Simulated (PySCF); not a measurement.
# Geometry relaxation of BH$_{4}$ (charge −1)

System: BH$_{4}$, charge −1, SMILES [H][B-]([H])([H])[H].
Method: PBE0-D3(BJ)/ma-def2-SVP geometry optimisation, gas phase (PySCF 2.14.0).

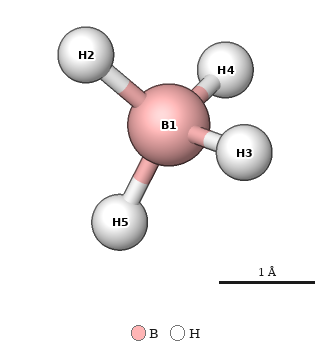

*The starting structure (ball-and-stick view, seen at a tilt; atoms are numbered from 1 in the order of the input).*

The input
```
{"job": {"xc": "PBE0", "basis": "ma-def2-SVP", "d3": "d3bj", "grid": 1, "kind": "geom"}, "charge": -1, "multiplicity": 1}
B      0.003441     0.001058    -0.006919
H      0.006894    -0.006912     1.221836
H      1.160563     0.004391    -0.419812
H     -0.577011     1.006799    -0.408562
H     -0.576643    -0.999631    -0.420905
```

The first line tells a small driver script what to run in PySCF; the rest is the geometry in Å.

Launched with:
```bash
OMP_NUM_THREADS=1 python <driver script> task.json out
```

Output
```
step   0  E = -27.18601632  max force = 0.009191
step   1  E = -27.18682739  max force = 0.000742
step   2  E = -27.18683322  max force = 0.000041
optimisation converged
```

Trajectory as extended XYZ (Å, eV, eV/Å), 3 frames, from step=0 to step=2
```
5
Properties=species:S:1:pos:R:3:forces:R:3 step=0 energy=-739.76918
B     0.0034    0.0011   -0.0069   -0.0007   0.0035   0.0039
H     0.0069   -0.0069    1.2218    0.0015  -0.0020   0.4726
H     1.1606    0.0044   -0.4198    0.4493  -0.0002  -0.1597
H    -0.5770    1.0068   -0.4086   -0.2251   0.3877  -0.1544
H    -0.5766   -0.9996   -0.4209   -0.2250  -0.3890  -0.1624
5
Properties=species:S:1:pos:R:3:forces:R:3 step=1 energy=-739.79125
B     0.0032    0.0006   -0.0073    0.0002  -0.0006  -0.0009
H     0.0061   -0.0074    1.2471   -0.0003   0.0005  -0.0382
H     1.1850    0.0037   -0.4283   -0.0367  -0.0005   0.0135
H    -0.5894    1.0273   -0.4177    0.0180  -0.0317   0.0127
H    -0.5888   -1.0213   -0.4306    0.0188   0.0322   0.0129
5
Properties=species:S:1:pos:R:3:forces:R:3 step=2 energy=-739.79141
B     0.0032    0.0006   -0.0073    0.0000   0.0001   0.0001
H     0.0055   -0.0073    1.2452   -0.0002   0.0001  -0.0021
H     1.1834    0.0037   -0.4270   -0.0018  -0.0001   0.0009
H    -0.5883    1.0257   -0.4173    0.0009  -0.0017   0.0006
H    -0.5876   -1.0196   -0.4303    0.0011   0.0016   0.0004
```

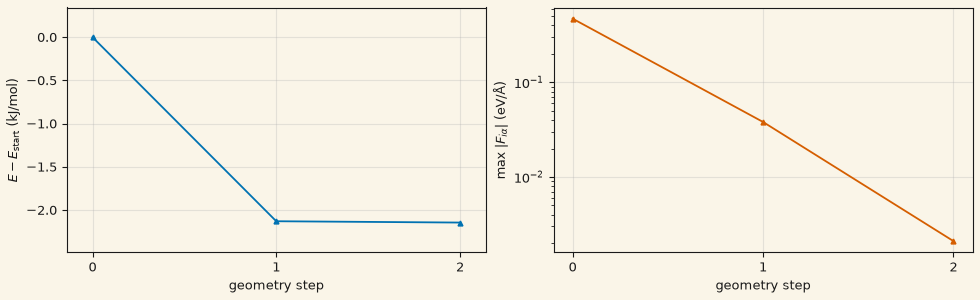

*Progress of the relaxation, step by step (steps are counted from 0).*

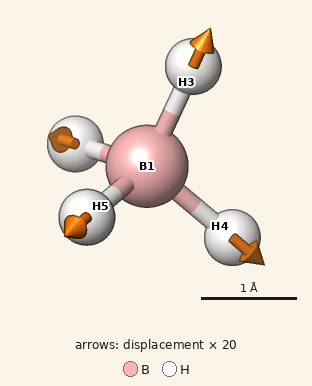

*The starting structure with the displacements as orange arrows, magnified 20 times (ball-and-stick view, seen at a tilt). The two geometries are laid on each other by the best rigid fit.*

After 2 geometry steps the energy has fallen by 2.14 kJ/mol. Largest force component: 0.47 eV/Å at the start, 0.0021 eV/Å at the end. The largest moves after the best rigid fit, 0.024 Å, are those of H2, H3, H4 and H5. B stays in place. Distances before and after: B1–H2 1.229 → 1.253 Å. (Atoms are counted from 1 in the order of the input.)

Results in brief

| quantity | value |
| --- | --- |
| outcome | converged |
| total energy | −27.186833 hartree |
| point group | Td |
| hardware | 1 CPU thread, shared host |
| wall time | 0.93 s |
| peak memory | 0.24 GiB |

Hardware: one thread of Arm Neoverse V1. The machine was shared with other jobs.
